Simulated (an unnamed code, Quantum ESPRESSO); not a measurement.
# 1T-GeBr2, 1 layer: simulated STM images, part 2 of 4

Wanted: constant-height and constant-current maps of 1T-GeBr2, 1 layer.

Quantum ESPRESSO 7.5; plane-wave DFT, PBEsol, GBRV ultrasoft pseudopotentials; geometry and cross-check by the unnamed code with PAW datasets.

So far. Step 2 (Relaxation with the unnamed code): The relaxation lowers the energy by 1046 meV an atom.

## 3. Ground state

Both faces are alike, so no dipole correction is needed.

Level of this step: plane-wave DFT, PBEsol, GBRV ultrasoft pseudopotentials (Quantum ESPRESSO 7.5).

scf.in reads:

```
&control
  prefix = 'scf'
  outdir = './out'
  pseudo_dir = './pseudo'
  calculation = 'scf'
  tprnfor = .true.
/
&system
  ibrav = 0
  nat = 3
  ntyp = 2
  ecutwfc = 40
  ecutrho = 200
  occupations = 'smearing'
  smearing = 'gaussian'
  degauss = 0.01
/
&electrons
  conv_thr = 1e-07
  mixing_beta = 0.4
  electron_maxstep = 120
  mixing_mode = 'local-TF'
/
ATOMIC_SPECIES
  Br  79.9040  br_pbesol_v1.4.uspp.F.UPF
  Ge  72.6300  ge_pbesol_v1.4.uspp.F.UPF
CELL_PARAMETERS angstrom
  3.28873999997573 0.00000000000000 0.00000000000000
  -1.64436999998787 2.84813238642102 0.00000000000000
  0.00000000000000 0.00000000000000 18.80309096350000
ATOMIC_POSITIONS crystal
  Br  0.666666666667 0.333333333333 0.394962323467
  Ge  0.000000000000 0.000000000000 0.500000000000
  Br  0.333333333333 0.666666666667 0.605037676533
K_POINTS automatic
  12 12 1 0 0 0
```

Launch:

```console
$ OMP_NUM_THREADS=1 mpirun -n 4 pw.x -nk 4 -in scf.in > scf.out
```

What it wrote:

```text
Program PWSCF v.7.5 starts
[citation notice left out]

     Parallel version (MPI & OpenMP), running on       4 processor cores
     Number of MPI processes:                 4
     Threads/MPI process:                     1

     MPI processes distributed on     1 nodes
[...]
Current dimensions of program PWSCF are:
     Max number of different atomic species (ntypx) = 10
     Max number of k-points (npk) =  40000
     Max angular momentum in pseudopotentials (lmaxx) =  4
     Message from routine setup:
     using ibrav=0 with symmetry is DISCOURAGED, use correct ibrav instead

     K-points division:     npool     =       4
     Subspace diagonalization in iterative solution of the eigenvalue problem:
     a serial algorithm will be used

     G-vector sticks info
     --------------------
     sticks:   dense  smooth     PW     G-vecs:    dense   smooth      PW
     Sum         517     433    121                56547    40679    6775

     Using Slab Decomposition

     bravais-lattice index     =            0
     lattice parameter (alat)  =       6.2148  a.u.
     unit-cell volume          =    1188.5448 (a.u.)^3
     number of atoms/cell      =            3
     number of atomic types    =            2
     number of electrons       =        28.00
     number of Kohn-Sham states=           18
     kinetic-energy cutoff     =      40.0000  Ry
     charge density cutoff     =     200.0000  Ry
     scf convergence threshold =      1.0E-07
     mixing beta               =       0.4000
     number of iterations used =            8  local-TF  mixing
     Exchange-correlation= SLA  PW   PSX  PSC
                           (   1   4  10   8   0   0   0)

     celldm(1)=   6.214818  celldm(2)=   0.000000  celldm(3)=   0.000000
     celldm(4)=   0.000000  celldm(5)=   0.000000  celldm(6)=   0.000000

     crystal axes: (cart. coord. in units of alat)
               a(1) = (   1.000000   0.000000   0.000000 )
               a(2) = (  -0.500000   0.866025   0.000000 )
               a(3) = (   0.000000   0.000000   5.717415 )

     reciprocal axes: (cart. coord. in units 2 pi/alat)
               b(1) = (  1.000000  0.577350 -0.000000 )
               b(2) = (  0.000000  1.154701  0.000000 )
               b(3) = (  0.000000 -0.000000  0.174904 )

     PseudoPot. # 1 for Br read from file:
     ./pseudo/br_pbesol_v1.4.uspp.F.UPF
     Pseudo is Ultrasoft + core correction, Zval =  7.0
     Generated by new atomic code, or converted to UPF format
     Using radial grid of  879 points,  6 beta functions with:
                l(1) =   0
                l(2) =   0
                l(3) =   1
                l(4) =   1
                l(5) =   2
                l(6) =   2
     Q(r) pseudized with  8 coefficients,  rinner =    1.200   1.200   1.200
                                                       1.200   1.200

     PseudoPot. # 2 for Ge read from file:
     ./pseudo/ge_pbesol_v1.4.uspp.F.UPF
     Pseudo is Ultrasoft + core correction, Zval = 14.0
     Generated by new atomic code, or converted to UPF format
     Using radial grid of  873 points,  6 beta functions with:
                l(1) =   0
                l(2) =   0
                l(3) =   1
                l(4) =   1
                l(5) =   2
                l(6) =   2
     Q(r) pseudized with  8 coefficients,  rinner =    1.400   1.400   1.400
                                                       1.400   1.400

     atomic species   valence    mass     pseudopotential
     Br                7.00    79.90400     Br( 1.00)
     Ge               14.00    72.63000     Ge( 1.00)

     12 Sym. Ops., with inversion, found

   Cartesian axes

     site n.     atom                  positions (alat units)
         1        Br     tau(   1) = (   0.5000000   0.2886751   2.2581635  )
         2        Ge     tau(   2) = (   0.0000000   0.0000000   2.8587074  )
         3        Br     tau(   3) = (  -0.0000000   0.5773503   3.4592514  )

     number of k points=    19  Gaussian smearing, width (Ry)=  0.0100
                       cart. coord. in units 2pi/alat
        k(    1) = (   0.0000000   0.0000000   0.0000000), wk =   0.0138889
        k(    2) = (   0.0000000   0.0962250   0.0000000), wk =   0.0833333
        k(    3) = (   0.0000000   0.1924501   0.0000000), wk =   0.0833333
        k(    4) = (   0.0000000   0.2886751   0.0000000), wk =   0.0833333
        k(    5) = (   0.0000000   0.3849002   0.0000000), wk =   0.0833333
        k(    6) = (   0.0000000   0.4811252   0.0000000), wk =   0.0833333
        k(    7) = (   0.0000000  -0.5773503   0.0000000), wk =   0.0416667
        k(    8) = (   0.0833333   0.1443376   0.0000000), wk =   0.0833333
        k(    9) = (   0.0833333   0.2405626   0.0000000), wk =   0.1666667
        k(   10) = (   0.0833333   0.3367877   0.0000000), wk =   0.1666667
[...]
k(   19) = (   0.3333333   0.5773503   0.0000000), wk =   0.0277778

     Dense  grid:    56547 G-vectors     FFT dimensions: (  27,  27, 160)

     Smooth grid:    40679 G-vectors     FFT dimensions: (  25,  25, 144)

     Initial potential from superposition of free atoms

     starting charge      27.9992, renormalised to      28.0000

     negative rho (up, down):  1.499E-04 0.000E+00
     Starting wfcs are   17 randomized atomic wfcs +    1 random wfcs

     Self-consistent Calculation

     iteration #  1     ecut=    40.00 Ry     beta= 0.40
     Davidson diagonalization with overlap
     ethr =  1.00E-02,  avg # of iterations =  5.6

     Threshold (ethr) on eigenvalues was too large:
     Diagonalizing with lowered threshold

     Davidson diagonalization with overlap
     ethr =  2.51E-04,  avg # of iterations =  7.1

     negative rho (up, down):  1.896E-06 0.000E+00

     total energy              =    -294.25221870 Ry
     estimated scf accuracy    <       0.05771742 Ry

     iteration #  2     ecut=    40.00 Ry     beta= 0.40
[...]
negative rho (up, down):  3.632E-07 0.000E+00

[...]
total energy              =    -294.24333491 Ry
     estimated scf accuracy    <       0.02602863 Ry

     iteration #  3     ecut=    40.00 Ry     beta= 0.40
[...]
total energy              =    -294.24668397 Ry
     estimated scf accuracy    <       0.00122087 Ry

     iteration #  4     ecut=    40.00 Ry     beta= 0.40
[...]
c_bands:  1 eigenvalues not converged
     c_bands:  1 eigenvalues not converged
[...]
total energy              =    -294.24754868 Ry
     estimated scf accuracy    <       0.00032731 Ry

     iteration #  5     ecut=    40.00 Ry     beta= 0.40
[...]
total energy              =    -294.24757681 Ry
     estimated scf accuracy    <       0.00006971 Ry

     iteration #  6     ecut=    40.00 Ry     beta= 0.40
[...]
total energy              =    -294.24759478 Ry
     estimated scf accuracy    <       0.00003472 Ry

     iteration #  7     ecut=    40.00 Ry     beta= 0.40
[...]
negative rho (up, down):  4.627E-08 0.000E+00

[...]
total energy              =    -294.24761116 Ry
     estimated scf accuracy    <       0.00002036 Ry

     iteration #  8     ecut=    40.00 Ry     beta= 0.40
[...]
negative rho (up, down):  7.465E-06 0.000E+00

[...]
total energy              =    -294.24761540 Ry
     estimated scf accuracy    <       0.00000806 Ry

     iteration #  9     ecut=    40.00 Ry     beta= 0.40
[...]
negative rho (up, down):  8.579E-05 0.000E+00

[...]
total energy              =    -294.24761585 Ry
     estimated scf accuracy    <       0.00000347 Ry

     iteration # 10     ecut=    40.00 Ry     beta= 0.40
[...]
negative rho (up, down):  6.554E-05 0.000E+00

[...]
total energy              =    -294.24761738 Ry
     estimated scf accuracy    <       0.00000057 Ry

     iteration # 11     ecut=    40.00 Ry     beta= 0.40
[...]
negative rho (up, down):  4.935E-05 0.000E+00

[...]
total energy              =    -294.24761754 Ry
     estimated scf accuracy    <       0.00000010 Ry

     iteration # 12     ecut=    40.00 Ry     beta= 0.40
[...]
negative rho (up, down):  5.328E-05 0.000E+00

[...]
End of self-consistent calculation

          k = 0.0000 0.0000 0.0000 (  5123 PWs)   bands (ev):

   -25.3960 -25.3960 -25.3747 -25.3563 -25.3563 -16.8947 -16.4136 -10.0736
    -5.1752  -1.4775  -1.0046  -1.0046  -0.9244  -0.9244   3.0279   4.3634
     4.4546   4.4546

          k = 0.0000 0.0962 0.0000 (  5105 PWs)   bands (ev):

   -25.3965 -25.3935 -25.3732 -25.3581 -25.3567 -16.8151 -16.3443  -9.9917
    -5.0983  -1.9780  -1.5273  -1.1798  -0.9834  -0.9435   3.3461   3.7365
     4.4025   4.5360

          k = 0.0000 0.1925 0.0000 (  5061 PWs)   bands (ev):

   -25.3982 -25.3866 -25.3687 -25.3627 -25.3576 -16.5853 -16.1466  -9.7588
    -4.8893  -3.1325  -2.6872  -1.5516  -1.2021  -0.9443   2.4409   3.8713
     4.2160   4.8691

          k = 0.0000 0.2887 0.0000 (  5071 PWs)   bands (ev):

   -25.4012 -25.3772 -25.3691 -25.3620 -25.3588 -16.2355 -15.8549  -9.4229
    -4.7131  -4.4301  -3.7468  -1.9720  -1.4971  -1.1829   1.3858   3.7431
     3.9162   5.3100

          k = 0.0000 0.3849 0.0000 (  5095 PWs)   bands (ev):

   -25.4046 -25.3751 -25.3681 -25.3597 -25.3552 -15.8271 -15.5347  -9.0949
    -5.6593  -4.9741  -3.9995  -2.3346  -1.7909  -1.7712   0.8422   3.1843
     3.6087   5.1181

          k = 0.0000 0.4811 0.0000 (  5073 PWs)   bands (ev):

   -25.4072 -25.3794 -25.3632 -25.3585 -25.3502 -15.4654 -15.2873  -8.9308
    -6.4257  -5.2813  -4.0626  -2.5742  -2.3002  -1.9589   0.6139   2.7326
     3.3893   4.6391

[...]
the Fermi energy is    -0.2585 ev

!    total energy              =    -294.24761756 Ry
     estimated scf accuracy    <       0.00000002 Ry
     smearing contrib. (-TS)   =      -0.00000000 Ry
     internal energy E=F+TS    =    -294.24761756 Ry

     The total energy is F=E-TS. E is the sum of the following terms:
     one-electron contribution =   -1051.01139071 Ry
     hartree contribution      =     537.81913318 Ry
     xc contribution           =     -97.03819748 Ry
     ewald contribution        =     315.98283745 Ry

     convergence has been achieved in  12 iterations

     negative rho (up, down):  5.328E-05 0.000E+00

     Forces acting on atoms (cartesian axes, Ry/au):

     atom    1 type  1   force =     0.00000000   -0.00000000    0.00978913
     atom    2 type  2   force =     0.00000000   -0.00000000    0.00000000
     atom    3 type  1   force =     0.00000000    0.00000000   -0.00978913

     Total force =     0.013844     Total SCF correction =     0.000068

[...]
=------------------------------------------------------------------------------=
   JOB DONE.
=------------------------------------------------------------------------------=
```

Read from the output:

| Quantity | Value |
| --- | --- |
| free energy | -4003.4428 eV |
| Fermi energy | -0.2585 eV |

## 4. Electrostatic potential

The electrostatic potential (plot_num = 11) is written and averaged over planes.

pot.in reads:

```
&inputpp
  prefix = 'scf'
  outdir = './out'
  filplot = 'pot.dat'
  plot_num = 11
/
```

Launch:

```console
$ OMP_NUM_THREADS=1 mpirun -n 4 pp.x -in pot.in > pot.out
```

What it wrote:

```text
[banner, memory and clock lines left out]
Program POST-PROC v.7.5 starts

          URL

     ./out/scf.save/

     IMPORTANT: XC functional enforced from input :
     Exchange-correlation= PBESOL
                           (   1   4  10   8   0   0   0)
     Any further DFT definition will be discarded
     Please, verify this is what you really want

     negative rho (up, down):  5.328E-05 0.000E+00

     Calling punch_plot, plot_num =  11
     Writing data to file  pot.dat
     Message from routine chdens:
     namelist plot not found or invalid, exiting
```

Read from the output:

| Item | Value |
| --- | --- |
| slope of the potential above | 5.98e-5 eV/Å |
| upper vacuum line continued to the top atoms, over the Fermi level | 5.071 eV |
| slope of the potential below | 6.23e-5 eV/Å |
| lower vacuum line continued to the bottom atoms, over the Fermi level | 5.071 eV |
| vacuum level at the upper face over a Fermi level inside the gap | 5.071 eV |
| vacuum level at the lower face over a Fermi level inside the gap | 5.071 eV |

The potential energy, planar mean oscillates, so the rows of the table below give means over windows of 0.94 Å about each position, cut where the curve ends. Its maxima inside the range that stand out by 2 % of the span (Å: eV): 7.40: 8.71, 8.34: -1.06, 10.46: -1.06, 11.40: 8.71. Its minima: 6.82: -2.21, 7.99: -3.53, 9.40: -10.3, 10.81: -3.53, 11.99: -2.21.

Electrostatic potential energy of an electron; zero at the Fermi level, which the smearing puts inside the gap. The potential energy, planar mean by z; means over each step:

```csv
z (Å),"potential energy, planar mean (eV)"
0.47,5.07
1.41,5.07
2.35,5.07
3.29,5.07
4.23,5.07
5.17,5.01
6.11,3.83
7.05,2.57
7.99,-0.113
8.93,-6.54
9.87,-6.57
10.81,-0.142
11.75,2.59
12.69,3.82
13.63,5.00
14.57,5.07
15.51,5.07
16.45,5.07
17.39,5.07
18.33,5.07
```

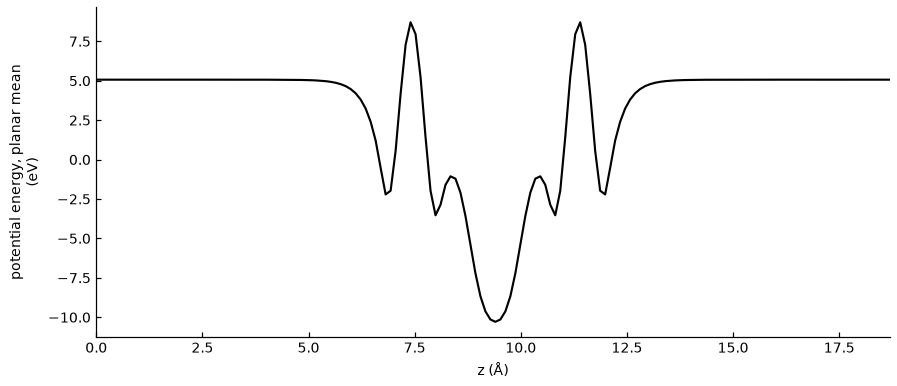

Potential energy, planar mean, plotted against z.

The vacuum is flat to 0.1 meV/Å, so its level is well defined. Inside the slab the curve depends on the local part of the pseudopotentials; only the vacuum level has a meaning of its own.

## 5. Non-self-consistent run on a denser mesh

An energy window needs more k-points and empty bands than the ground state, and tightly converged tails in the vacuum.

nscf.in is the input of step 3 with these lines changed:

```diff
@@ -1,7 +1,6 @@
 &control
-  prefix = 'scf'
+  prefix = 'nscf'
   outdir = './out'
   pseudo_dir = './pseudo'
-  calculation = 'scf'
-  tprnfor = .true.
+  calculation = 'nscf'
 /
@@ -16,5 +15,6 @@
   degauss = 0.01
+  nbnd = 21
 /
 &electrons
-  conv_thr = 1e-07
+  conv_thr = 1e-09
   mixing_beta = 0.4
@@ -22,2 +22,3 @@
   mixing_mode = 'local-TF'
+  diago_full_acc = .true.
 /
@@ -35,2 +36,2 @@
 K_POINTS automatic
-  12 12 1 0 0 0
+  24 24 1 0 0 0
```

Launch:

```console
$ cp -r out/scf.save out/nscf.save
$ cp out/scf.xml out/nscf.xml
$ OMP_NUM_THREADS=1 mpirun -n 4 pw.x -nk 1 -in nscf.in > nscf.out
```

What it wrote:

```text
[banner, memory and clock lines left out]
Program PWSCF v.7.5 starts
[citation notice left out]

[...]
Message from routine setup:
[...]
bravais-lattice index     =            0
     lattice parameter (alat)  =       6.2148  a.u.
     unit-cell volume          =    1188.5448 (a.u.)^3
     number of atoms/cell      =            3
     number of atomic types    =            2
     number of electrons       =        28.00
     number of Kohn-Sham states=           21
     kinetic-energy cutoff     =      40.0000  Ry
     charge density cutoff     =     200.0000  Ry
     Exchange-correlation= SLA  PW   PSX  PSC
                           (   1   4  10   8   0   0   0)

[...]
PseudoPot. # 1 for Br read from file:
     ./pseudo/br_pbesol_v1.4.uspp.F.UPF
     Pseudo is Ultrasoft + core correction, Zval =  7.0
     Generated by new atomic code, or converted to UPF format
     Using radial grid of  879 points,  6 beta functions with:
                l(1) =   0
                l(2) =   0
                l(3) =   1
                l(4) =   1
                l(5) =   2
                l(6) =   2
     Q(r) pseudized with  8 coefficients,  rinner =    1.200   1.200   1.200
                                                       1.200   1.200

     PseudoPot. # 2 for Ge read from file:
     ./pseudo/ge_pbesol_v1.4.uspp.F.UPF
     Pseudo is Ultrasoft + core correction, Zval = 14.0
     Generated by new atomic code, or converted to UPF format
     Using radial grid of  873 points,  6 beta functions with:
                l(1) =   0
                l(2) =   0
                l(3) =   1
                l(4) =   1
                l(5) =   2
                l(6) =   2
     Q(r) pseudized with  8 coefficients,  rinner =    1.400   1.400   1.400
                                                       1.400   1.400

     atomic species   valence    mass     pseudopotential
     Br                7.00    79.90400     Br( 1.00)
     Ge               14.00    72.63000     Ge( 1.00)

     12 Sym. Ops., with inversion, found

[...]
number of k points=    61  Gaussian smearing, width (Ry)=  0.0100
[...]
Dense  grid:    56547 G-vectors     FFT dimensions: (  27,  27, 160)

     Smooth grid:    40679 G-vectors     FFT dimensions: (  25,  25, 144)

     The potential is recalculated from file :
     ./out/nscf.save/charge-density

     negative rho (up, down):  5.328E-05 0.000E+00
     Starting wfcs are   17 randomized atomic wfcs +    4 random wfcs

     Band Structure Calculation
     Davidson diagonalization with overlap
     c_bands:  1 eigenvalues not converged
     c_bands:  1 eigenvalues not converged
     c_bands:  1 eigenvalues not converged
     c_bands:  1 eigenvalues not converged
     c_bands:  1 eigenvalues not converged

     ethr =  3.57E-12,  avg # of iterations = 87.8

     End of band structure calculation

          k = 0.0000 0.0000 0.0000 (  5123 PWs)   bands (ev):

   -25.3949 -25.3949 -25.3736 -25.3552 -25.3552 -16.8954 -16.4146 -10.0735
    -5.1757  -1.4779  -1.0055  -1.0055  -0.9253  -0.9253   3.0278   4.3645
     4.4550   4.4550   4.7560   5.5007   6.5203

          k = 0.0000 0.0481 0.0000 (  5099 PWs)   bands (ev):

   -25.3950 -25.3942 -25.3732 -25.3556 -25.3553 -16.8754 -16.3971 -10.0529
    -5.1562  -1.6152  -1.1052  -1.0563  -0.9704  -0.9352   3.1280   4.1937
     4.4429   4.4540   4.7862   5.5519   6.6656

[...]
the Fermi energy is    -0.0637 ev
     (compare with:    -0.2585 eV, computed in scf)

[...]
```

Read from the output:

- Fermi energy: -0.0637 eV

(Continued in part 3 of 4.)

[Logs are printed without paths, hosts, clocks, repeated set-up lines and the standing remarks that a program may print on its own settings, such as how far it seeks lower states.]

[Hosts, paths, dates, database ids (printed as entryN), source tags and the programs' standing remarks are cut or masked in the printed files.]

[Maps of the electrostatic potential energy from the unnamed code leave out the sawtooth potential of an applied field or a dipole correction, so their vacuum need not be flat; planar profiles and work functions include it.]
